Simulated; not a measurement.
**Bands by layer and vacuum level of TiN(100) with 1 of 4 top-layer N replaced by F**

Wanted: the bands by layer, the work function or ionisation potential, and valence spectra of TiN(100) with 1 of 4 top-layer N replaced by F.

Method: DFT, PBE, plane-wave PAW, default files, scalar-relativistic.

### 1. Set-up

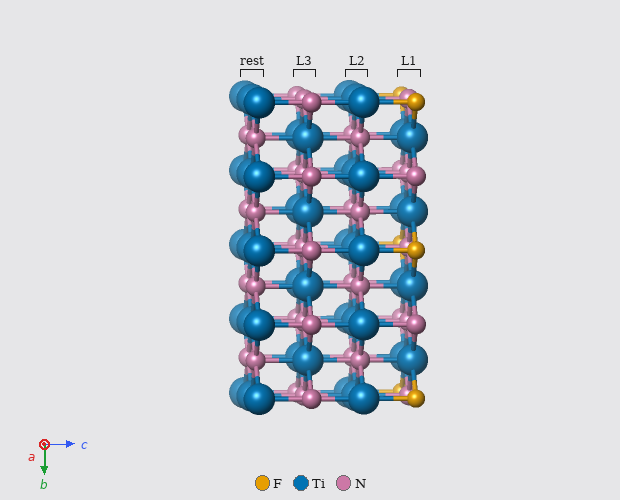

The cell as given, from the side, with the c axis across the page (fluorine orange, titanium blue, nitrogen pink). 1×2×1 cells are drawn. Some periodic images of atoms are drawn too.

The cell holds 32 atoms: 1 F, 16 Ti and 15 N. Its edges and angles: a = 5.999 Å, b = 5.999 Å, c = 20.363 Å, α = 90.0°, β = 90.0°, γ = 90.0°. It derives from TiN. How the cell was made: substituted face; site: N; replaced by F; 1 of 4 top-layer sites; top-layer sites changed, of 4: 1. Regions: L1, 8 atoms (1 F, 4 Ti and 3 N); L2, 8 atoms (4 Ti and 4 N); L3, 8 atoms (4 N and 4 Ti); rest, 8 atoms (4 Ti and 4 N). Vacuum lies along c.

Coordinates:

```xyz
32
Lattice="5.9991 0.0000 0.0000 0.0000 5.9991 0.0000 0.0000 0.0000 20.3630" Properties=species:S:1:pos:R:3
F     0.0000    0.0000   13.3630
Ti    1.4998    1.4998   13.3630
N     0.0000    2.9995   13.3630
Ti    1.4998    4.4993   13.3630
N     2.9995    0.0000   13.3630
Ti    4.4993    1.4998   13.3630
N     2.9995    2.9995   13.3630
Ti    4.4993    4.4993   13.3630
Ti    0.0000    0.0000   11.2420
N     1.4998    1.4998   11.2420
Ti    0.0000    2.9995   11.2420
N     1.4998    4.4993   11.2420
Ti    2.9995    0.0000   11.2420
N     4.4993    1.4998   11.2420
Ti    2.9995    2.9995   11.2420
N     4.4993    4.4993   11.2420
N     0.0000    0.0000    9.1210
Ti    1.4998    1.4998    9.1210
N     0.0000    2.9995    9.1210
Ti    1.4998    4.4993    9.1210
N     2.9995    0.0000    9.1210
Ti    4.4993    1.4998    9.1210
N     2.9995    2.9995    9.1210
Ti    4.4993    4.4993    9.1210
Ti    0.0000    0.0000    7.0000
N     1.4998    1.4998    7.0000
Ti    0.0000    2.9995    7.0000
N     1.4998    4.4993    7.0000
Ti    2.9995    0.0000    7.0000
N     4.4993    1.4998    7.0000
Ti    2.9995    2.9995    7.0000
N     4.4993    4.4993    7.0000
```

### 2. Relaxation

Levels and vacuum steps follow bond lengths, so the atoms are relaxed first. 16 atoms are held to stand for the bulk. A dipole correction cancels the field between unlike faces.

Contents of input.yaml:

```yaml
crystal:
  lattice:
    - [5.9990939316, 0.0, 0.0]
    - [0.0, 5.9990939316, 0.0]
    - [0.0, 0.0, 20.363]
  atoms:
    - { symbol: F, position: [0.0, 0.0, 0.656239257] }
    - { symbol: Ti, position: [0.25, 0.25, 0.656239257], spin: -0.6 }
    - { symbol: "N", position: [0.0, 0.5, 0.656239257] }
    - { symbol: Ti, position: [0.25, 0.75, 0.656239257], spin: -0.6 }
    - { symbol: "N", position: [0.5, 0.0, 0.656239257] }
    - { symbol: Ti, position: [0.75, 0.25, 0.656239257], spin: -0.6 }
    - { symbol: "N", position: [0.5, 0.5, 0.656239257] }
    - { symbol: Ti, position: [0.75, 0.75, 0.656239257], spin: -0.6 }
    - { symbol: Ti, position: [0.0, 0.0, 0.552079752], spin: 0.6 }
    - { symbol: "N", position: [0.25, 0.25, 0.552079752] }
    - { symbol: Ti, position: [0.0, 0.5, 0.552079752], spin: 0.6 }
    - { symbol: "N", position: [0.25, 0.75, 0.552079752] }
    - { symbol: Ti, position: [0.5, 0.0, 0.552079752], spin: 0.6 }
    - { symbol: "N", position: [0.75, 0.25, 0.552079752] }
    - { symbol: Ti, position: [0.5, 0.5, 0.552079752], spin: 0.6 }
    - { symbol: "N", position: [0.75, 0.75, 0.552079752] }
    - { symbol: "N", position: [0.0, 0.0, 0.447920248] }
    - { symbol: Ti, position: [0.25, 0.25, 0.447920248], spin: -0.6 }
    - { symbol: "N", position: [0.0, 0.5, 0.447920248] }
    - { symbol: Ti, position: [0.25, 0.75, 0.447920248], spin: -0.6 }
    - { symbol: "N", position: [0.5, 0.0, 0.447920248] }
    - { symbol: Ti, position: [0.75, 0.25, 0.447920248], spin: -0.6 }
    - { symbol: "N", position: [0.5, 0.5, 0.447920248] }
    - { symbol: Ti, position: [0.75, 0.75, 0.447920248], spin: -0.6 }
    - { symbol: Ti, position: [0.0, 0.0, 0.343760743], spin: 0.6 }
    - { symbol: "N", position: [0.25, 0.25, 0.343760743] }
    - { symbol: Ti, position: [0.0, 0.5, 0.343760743], spin: 0.6 }
    - { symbol: "N", position: [0.25, 0.75, 0.343760743] }
    - { symbol: Ti, position: [0.5, 0.0, 0.343760743], spin: 0.6 }
    - { symbol: "N", position: [0.75, 0.25, 0.343760743] }
    - { symbol: Ti, position: [0.5, 0.5, 0.343760743], spin: 0.6 }
    - { symbol: "N", position: [0.75, 0.75, 0.343760743] }
magnetization:
  spin_polarized: true
kpoints:
  mp_grid: { grid: [6, 6, 1] }
scf:
  occupations: { method: fermi_dirac, width: 0.05 }
  n_extra_bands: 23
hamiltonian:
  xc: pbe
  pseudopotentials: { kind: paw }
output:
  forces: true
  write_potential: true
  volumetric_format: []
efield:
  axis: 3
  dipole_correction: true
relax:
  f_tol: 0.03
  max_steps: 45
  constraints:
    - { sites: [24, 25, 26, 27, 28, 29, 30, 31, 16, 17, 18, 19, 20, 21, 22, 23] }
```

Started as:

```sh
$ dft run input.yaml --threads 4 --pin off --max-ram 8192MiB --backend cpu --events-out ev --progress --plain --runs-dir out
```

Numbers of over 12 decimals in the logs are rounded to 6 here.

Log:

```text
scf.n_extra_bands = 23 over 137 filled bands (N_el = 274.0): the run solves 160 bands
Engine: dft, x86_64-unknown-linux-gnu
Pseudopotentials: kind: paw
Pseudopotential: F, paw, valence charge 7, recommended cutoff 420 eV (normal), F.paw
Pseudopotential: Ti, paw, valence charge 12, recommended cutoff 420 eV (normal), Ti.paw
Pseudopotential: N, paw, valence charge 5, recommended cutoff 420 eV (normal), N.paw
Functional definition: PBE
  parameter kappa = 0.804
  parameter beta = 0.066725
  exchange = pbe_x(kappa = kappa, mu = beta*pi^2/3)
  correlation = pbe_c(beta = beta)
Crystal: 32 atoms, lattice volume = 732.847 Å³
Basis set: ecut = 420 eV, 14329 PW (Γ), exchange–correlation on 90×90×288 points (8 copies of the dense FFT grid, shifted against one another)
Bands: 160, of which v1, the nominal top of the filled ones, is band 137 counted from 1 (136 counted from 0)
Symmetry: 8 space group operations
k-points: 10 of 36
Non-local potential: F, projectors of the file, l = 0: 2, l = 1: 2, l = 2: 1
Non-local potential: Ti, projectors of the file, l = 0: 3, l = 1: 2, l = 2: 3, l = 3: 1
Non-local potential: N, projectors of the file, l = 0: 2, l = 1: 2, l = 2: 1
PAW form: soft (Blöchl's): semilocal exchange-correlation on the pseudo side does not see the compensation charge
PAW one-centre angular grid: F, 110 points (default); XC on 64 Gauss nodes
PAW one-centre angular grid: Ti, 590 points (default); XC on 64 Gauss nodes
PAW one-centre angular grid: N, 110 points (default); XC on 64 Gauss nodes
Initial density: superposition of atomic densities (neutral atoms: chi_scale 0, normalization atom)
Starting moments: Σ|m| = 9.6 μB on 16 of 32 sites
Initial wavefunctions: pseudopotential atomic-orbital guess
Functional: x = pbe(κ = 0.804, μ = 0.219515), c = pbe(β = 0.066725)
SCF iter   1: F=—  HF=-46657.012902 eV  |F-HF|=—  |Δ(HF+E_count)|=         —  Δρ=6.64e-2 (↑6.64e-2 ↓6.64e-2)  dr2=2.11e2  dr2_m=1.18e0  M=-0.114 μB ∫|m|=3.689 μB  β_m=0.30  ethr=3.10e-3  p=-0.000 e·Å  D=-4.95e-8 V/Å  ΔV_dip=0.00 eV  dr2_dipole=3.23e0  V_vac-E_F(+/−)=7.63/7.63 eV  ⟨swp⟩=7.7  Hψ=14561  notcnv=0  defer=6
Mixer restart at iter 1: flushing history
efield: sawtooth ramp at fractional position 0.9500 (placed from the atoms, in the widest stretch of the axis that holds none; the zero of the levels goes with the place), width 0.1000; the density the first Hamiltonian is built on has a dipole p = -0.000 e·Å; the dipole correction subtracts the counter field D = -4.95e-8 V/Å, which shifts the + side's vacuum level by +0.00 eV against the − side's; the planar-averaged density in the ramp window peaks in size at 1.5e-5 e/Å³
preconditioner: auto → LDOS  [metal: Δε(μ)=0.004 eV  Ē_g=10.083 eV  σ=0.050 eV  W_gap=0.02  n_scr=138 (ndim 8)  ℏωp=16.5 eV  f_vac=0.489  D(μ)=14.96/eV (n_scr^D=84)]
spin=Collinear: LDOS preconditioning applied to the charge; magnetization (m = ρ↑ − ρ↓) channel mixes plain (no charge-response kernel on spin).
SCF iter   2: F=—  HF=-46621.292767 eV  |F-HF|=—  |Δ(HF+E_count)|=    3.57e1  Δρ=3.47e-2 (↑3.47e-2 ↓3.47e-2)  dr2=6.31e1  dr2_m=6.13e-1  M=-0.165 μB ∫|m|=3.522 μB  β_m=0.46  ethr=3.10e-3  p=0.049 e·Å  D=1.20e-2 V/Å  ΔV_dip=-0.24 eV  dr2_dipole=1.38e0  V_vac-E_F(+/−)=4.97/5.21 eV  ⟨swp⟩=7.3  Hψ=8694  notcnv=0  defer=58
density mixer auto → msr1: a metal under ldos (density of states about μ 1.43 of a free-electron gas's, 138 screened modes)
SCF iter   3: F=—  HF=-46607.670759 eV  |F-HF|=—  |Δ(HF+E_count)|=    1.36e1  Δρ=1.00e-2 (↑1.00e-2 ↓9.86e-3)  dr2=5.59e0  dr2_m=1.46e-1  M=-0.199 μB ∫|m|=2.642 μB  β_m=0.55  ethr=3.10e-3  p=0.110 e·Å  D=2.71e-2 V/Å  ΔV_dip=-0.55 eV  dr2_dipole=2.32e0  V_vac-E_F(+/−)=1.79/2.34 eV  ⟨swp⟩=10.1  Hψ=11107  notcnv=0  defer=27
SCF iter   4: F=—  HF=-46607.629226 eV  |F-HF|=—  |Δ(HF+E_count)|=   4.15e-2  Δρ=5.28e-3 (↑5.28e-3 ↓4.99e-3)  dr2=4.40e-1  dr2_m=7.70e-2  M=-0.318 μB ∫|m|=2.268 μB  β_m=0.74  ethr=2.04e-3  p=0.017 e·Å  D=4.18e-3 V/Å  ΔV_dip=-0.09 eV  dr2_dipole=1.01e-1  V_vac-E_F(+/−)=2.56/2.65 eV  ⟨swp⟩=5.8  Hψ=5131  notcnv=0  defer=19
SCF iter   5: F=—  HF=-46607.748475 eV  |F-HF|=—  |Δ(HF+E_count)|=   1.19e-1  Δρ=2.08e-3 (↑1.88e-3 ↓2.08e-3)  dr2=1.60e-1  dr2_m=1.81e-2  M=-0.420 μB ∫|m|=1.557 μB  β_m=0.74  ethr=1.61e-4  p=-0.025 e·Å  D=-6.06e-3 V/Å  ΔV_dip=0.12 eV  dr2_dipole=7.18e-2  V_vac-E_F(+/−)=2.67/2.55 eV  ⟨swp⟩=8.2  Hψ=6906  notcnv=0  defer=23
SCF iter   6: F=—  HF=-46607.786730 eV  |F-HF|=—  |Δ(HF+E_count)|=         —  Δρ=1.56e-3 (↑1.55e-3 ↓1.56e-3)  dr2=3.89e-2  dr2_m=1.47e-2  M=-0.505 μB ∫|m|=0.918 μB  β_m=0.74  ethr=5.82e-5  p=-0.053 e·Å  D=-1.31e-2 V/Å  ΔV_dip=0.27 eV  dr2_dipole=1.87e-2  V_vac-E_F(+/−)=2.82/2.55 eV  ⟨swp⟩=4.7  Hψ=5933  notcnv=0  defer=16
SCF iter   7: F=—  HF=-46607.783891 eV  |F-HF|=—  |Δ(HF+E_count)|=   2.84e-3  Δρ=6.95e-4 (↑6.67e-4 ↓6.95e-4)  dr2=5.92e-3  dr2_m=2.84e-3  M=-0.530 μB ∫|m|=0.712 μB  β_m=0.87  ethr=1.42e-5  p=-0.069 e·Å  D=-1.71e-2 V/Å  ΔV_dip=0.35 eV  dr2_dipole=3.73e-3  V_vac-E_F(+/−)=2.93/2.58 eV  ⟨swp⟩=3.4  Hψ=4754  notcnv=0  defer=16
SCF iter   8: F=—  HF=-46607.784525 eV  |F-HF|=—  |Δ(HF+E_count)|=   6.34e-4  Δρ=1.92e-4 (↑1.75e-4 ↓1.92e-4)  dr2=3.20e-4  dr2_m=1.76e-4  M=-0.522 μB ∫|m|=0.604 μB  β_m=0.90  ethr=2.16e-6  p=-0.084 e·Å  D=-2.08e-2 V/Å  ΔV_dip=0.42 eV  dr2_dipole=1.42e-4  V_vac-E_F(+/−)=3.01/2.59 eV  ⟨swp⟩=5.0  Hψ=6822  notcnv=0  defer=11
SCF iter   9: F=—  HF=-46607.784774 eV  |F-HF|=—  |Δ(HF+E_count)|=   2.49e-4  Δρ=1.30e-4 (↑1.30e-4 ↓1.23e-4)  dr2=1.80e-4  dr2_m=7.24e-5  M=-0.496 μB ∫|m|=0.572 μB  β_m=0.90  ethr=1.17e-7  p=-0.089 e·Å  D=-2.19e-2 V/Å  ΔV_dip=0.45 eV  dr2_dipole=3.15e-7  V_vac-E_F(+/−)=3.03/2.58 eV  ⟨swp⟩=4.9  Hψ=7327  notcnv=0  defer=5
SCF iter  10: F=—  HF=-46607.784914 eV  |F-HF|=—  |Δ(HF+E_count)|=   1.40e-4  Δρ=1.00e-4 (↑9.37e-5 ↓1.00e-4)  dr2=6.25e-5  dr2_m=5.21e-5  M=-0.465 μB ∫|m|=0.539 μB  β_m=0.95  ethr=6.57e-8  p=-0.091 e·Å  D=-2.24e-2 V/Å  ΔV_dip=0.46 eV  dr2_dipole=2.43e-6  V_vac-E_F(+/−)=3.03/2.58 eV  ⟨swp⟩=3.8  Hψ=6368  notcnv=0  defer=2
SCF iter  11: F=—  HF=-46607.785039 eV  |F-HF|=—  |Δ(HF+E_count)|=   1.25e-4  Δρ=8.46e-5 (↑7.89e-5 ↓8.46e-5)  dr2=2.83e-5  dr2_m=4.04e-5  M=-0.429 μB ∫|m|=0.498 μB  β_m=0.98  ethr=2.28e-8  p=-0.091 e·Å  D=-2.25e-2 V/Å  ΔV_dip=0.46 eV  dr2_dipole=9.56e-6  V_vac-E_F(+/−)=3.04/2.58 eV  ⟨swp⟩=4.2  Hψ=6831  notcnv=0  defer=1
[...]
SCF 9 converged in 10 iterations: F = -46610.107774 eV  dr2 = 9.33e-9
relax step   9: F+E_penalty+E_count = -46610.10777433 eV  Δ(F+E_penalty+E_count) = -8.696e-3 eV  max|allowed force component| = 2.124e-2 eV/Å  Δτ_max = 0.0332 Å  (10 SCF iters, accepted)
NSCF: frozen V_eff on 10 k-points
the band table was solved once a step of the walk had ended and its energy, with any forces and stress, was formed, with the checks that follow a solve (14818 applications of the Hamiltonian). They found nothing against the state; the energy, forces and stress were not computed again (output.eigenvalues in the input reference)
WARN: The output density's exchange-correlation potential varies sharply where the density is thin. Do not read a vacuum level from v_tot or v_xc, or from such a field of the output density. On a cell that repeats whose density bears no net charge and no dipole along the vacuum's axis use v_es (v_loc + v_h of the components); under efield.dipole_correction with no amplitude use v_es + v_field, which holds any externa [...]
SCF converged after 10 iterations
Magnetization: -0.0001 μB (137.0000 up, 137.0000 down)
Absolute magnetization: 0.0001 μB (∫|ρ↑−ρ↓|, with the PAW one-centre terms)
Spin contamination: 0.0000 ħ² per cell (⟨S²⟩ above its minimum at these occupations)
Per-site moments (μB) at R_I (Å): [(-1.5626387754991218e-6, 1.002130), (-2.828696741746574e-6, 0.831845), (7.362601529523229e-7, 0.879034), (-2.8286967417013997e-6, 0.831845), (7.362601528176099e-7, 0.879034), (-2.8286967417256443e-6, 0.831845), (2.3779665919522654e-7, 0.838974), (-2.8286967417419933e-6, 0.831845), (-7.942125576300822e-6, 0.814119), (1.7756758666821328e-7, 0.831845), (-5.277206657084689e-7, 0.874920) [...]
Free energy (F): -46610.107774 eV
Harris-Foulkes:  -46610.107774 eV  (|F-HF|=2.34e-8)
Internal energy: -46609.939305 eV  (E = F + TS)
E sigma→0 (E₀):  -46610.023540 eV
Entropy (-TS):   -0.168469 eV (-5.265 meV/atom)
Fermi energy:    5.581343 eV
Dipole field:    D = -0.027151 V/Å  (p = -0.109960 e·Å, saw-weighted, corrected)
Work function:   Φ+ = 2.9867 eV   Φ− = 2.4334 eV
Levels:          The Fermi level and band energies are counted from a zero that moves with the ramp; work functions are not
Vacuum region:   at the solve's end the planar-averaged density reaches 2.65e-5 e/Å³ inside the ramp window [0.9009, 0.0991] (bound 1e-5 e/Å³)
--- Per-component energies (eV) ---
  E_band       = -4593.155287
  E_kinetic    = 6544.707636
  E_local      = -234021.620767  (includes V_loc(G=0)·N_el)
  E_nonlocal   = 858.514125
  E_hartree    = 114160.292475
  E_xc         = -2560.801203
  E_vxc        = -3227.210705  (∫ρ·V_xc dr)
  E_paw        = -18859.104090  (= ΣΔE_a)
  E_vpaw       = -3068.414260  (= ΣTr[D̂ρ^β])
  E_aug_tail   = 0.005097  (compensation charges beyond the density's cutoff)
  E_efield     = 0.001493  (sawtooth field / dipole correction)
  E_vefield    = 0.264875  (∫n·V_field dr)
  E_ewald      = 87268.065930
  E_smearing   = -0.168469  (= −TS)
  E_closure    = 0.000000  (closes the sum)
  Σ components = -46610.107774   (vs F -46610.107774, Δ=0.00e0)
--- Forces (eV/Å), atoms counted from 1 ---
  atom   1  F      0.00000000    -0.00000000     0.02123949
  atom   2  Ti     0.00740430     0.00740430    -0.01698597
  atom   3  N      0.00000000    -0.00000000     0.00786361
  atom   4  Ti     0.00740430    -0.00740430    -0.01698597
  atom   5  N     -0.00000000     0.00000000     0.00786361
  atom   6  Ti    -0.00740430     0.00740430    -0.01698597
  atom   7  N     -0.00000000     0.00000000    -0.00594005
  atom   8  Ti    -0.00740430    -0.00740430    -0.01698597
  atom   9  Ti     0.00000000     0.00000000     0.01773526
  atom  10  N     -0.00283766    -0.00283766     0.00343055
  atom  11  Ti    -0.00000000    -0.00000000     0.01151564
  atom  12  N     -0.00283766     0.00283766     0.00343055
  atom  13  Ti     0.00000000     0.00000000     0.01151564
  atom  14  N      0.00283766    -0.00283766     0.00343055
  atom  15  Ti     0.00000000     0.00000000     0.01859174
  atom  16  N      0.00283766     0.00283766     0.00343055
  atom  17  N     -0.00000000     0.00000000    -0.99698909
  atom  18  Ti    -0.01146668    -0.01146668     0.17534555
  atom  19  N     -0.00000000     0.00000000    -0.79150221
  atom  20  Ti    -0.01146668     0.01146668     0.17534555
  atom  21  N     -0.00000000    -0.00000000    -0.79150221
  atom  22  Ti     0.01146668    -0.01146668     0.17534555
  atom  23  N     -0.00000000    -0.00000000    -0.93955622
  atom  24  Ti     0.01146668     0.01146668     0.17534555
  atom  25  Ti     0.00000000    -0.00000000     2.03068789
  atom  26  N      0.06456643     0.06456643    -1.22320491
  atom  27  Ti     0.00000000     0.00000000     1.89743973
  atom  28  N      0.06456643    -0.06456643    -1.22320491
  atom  29  Ti     0.00000000    -0.00000000     1.89743973
  atom  30  N     -0.06456643     0.06456643    -1.22320491
  atom  31  Ti     0.00000000     0.00000000     1.84931283
  atom  32  N     -0.06456643    -0.06456643    -1.22320491
  max |Σ_I F_I| component: 5.63e-5 eV/Å
--- Band table (eV; the first three rows and the last of 20) ---
  k-point 0 ↑: bands = [... 133 lower, 4.8716, 5.2027, 5.2283, 5.2283, 5.5434, 5.5434, 5.5708, 6.3172, ... 19 higher]
  k-point 1 ↑: bands = [... 133 lower, 5.0292, 5.0943, 5.2838, 5.3497, 5.5357, 5.5646, 5.6400, 6.0421, ... 19 higher]
  k-point 2 ↑: bands = [... 133 lower, 5.1222, 5.2960, 5.3885, 5.5093, 5.5679, 5.6408, 5.7161, 5.7406, ... 19 higher]
  k-point 9 ↓: bands = [... 133 lower, 5.6485, 5.7593, 5.7792, 5.7792, 5.9060, 5.9060, 6.1724, 6.2367, ... 19 higher]
--- Relaxed structure (9 steps of the walk, 8 accepted, 0 SCFs on fresh bases) ---
  F+E_penalty+E_count = -46610.10777433 eV   max|allowed force component| = 2.124e-2 eV/Å
  atoms:
    - { symbol: F, position: [2.9917242590674684e-17, 0, 0.701604] }
    - { symbol: Ti, position: [0.260833, 0.260833, 0.652371] }
    - { symbol: N, position: [3.4236171698607108e-18, 0.500000, 0.661431] }
    - { symbol: Ti, position: [0.260833, 0.739167, 0.652371] }
    - { symbol: N, position: [0.500000, 0, 0.661431] }
    - { symbol: Ti, position: [0.739167, 0.260833, 0.652371] }
    - { symbol: N, position: [0.500000, 0.500000, 0.659215] }
    - { symbol: Ti, position: [0.739167, 0.739167, 0.652371] }
    - { symbol: Ti, position: [-4.773012341974179e-18, 0, 0.544842] }
    - { symbol: N, position: [0.248990, 0.248990, 0.553462] }
    - { symbol: Ti, position: [8.637630839726445e-19, 0.500000, 0.553390] }
    - { symbol: N, position: [0.248990, 0.751010, 0.553462] }
    - { symbol: Ti, position: [0.500000, 0, 0.553390] }
    - { symbol: N, position: [0.751010, 0.248990, 0.553462] }
    - { symbol: Ti, position: [0.500000, 0.500000, 0.551273] }
    - { symbol: N, position: [0.751010, 0.751010, 0.553462] }
    - { symbol: N, position: [0.0, 0.0, 0.447920248] }
    - { symbol: Ti, position: [0.250000, 0.250000, 0.447920248] }
    - { symbol: N, position: [0.0, 0.500000, 0.447920248] }
    - { symbol: Ti, position: [0.250000, 0.750000, 0.447920248] }
    - { symbol: N, position: [0.500000, 0.0, 0.447920248] }
    - { symbol: Ti, position: [0.750000, 0.250000, 0.447920248] }
    - { symbol: N, position: [0.500000, 0.500000, 0.447920248] }
    - { symbol: Ti, position: [0.750000, 0.750000, 0.447920248] }
    - { symbol: Ti, position: [0.0, 0.0, 0.343760743] }
    - { symbol: N, position: [0.250000, 0.250000, 0.343760743] }
    - { symbol: Ti, position: [0.0, 0.500000, 0.343760743] }
    - { symbol: N, position: [0.250000, 0.750000, 0.343760743] }
    - { symbol: Ti, position: [0.500000, 0.0, 0.343760743] }
    - { symbol: N, position: [0.750000, 0.250000, 0.343760743] }
    - { symbol: Ti, position: [0.500000, 0.500000, 0.343760743] }
    - { symbol: N, position: [0.750000, 0.750000, 0.343760743] }
```

Elapsed: 11 min, on 4 threads of Intel Xeon at 2.80GHz (Skylake/Cascade Lake), shared host; peak memory 3.3 GiB.

(Part 1 of 3 ends here.)

[Logs are printed without paths, hosts, clocks, repeated set-up lines and the standing remarks that a program may print on its own settings, such as how far it seeks lower states.]

[Hosts, paths, dates, database ids (printed as entryN), source tags and the programs' standing remarks are cut or masked in the printed files.]

[Maps of the electrostatic potential energy from the program leave out the sawtooth potential of an applied field or a dipole correction, so their vacuum need not be flat; work functions include it.]
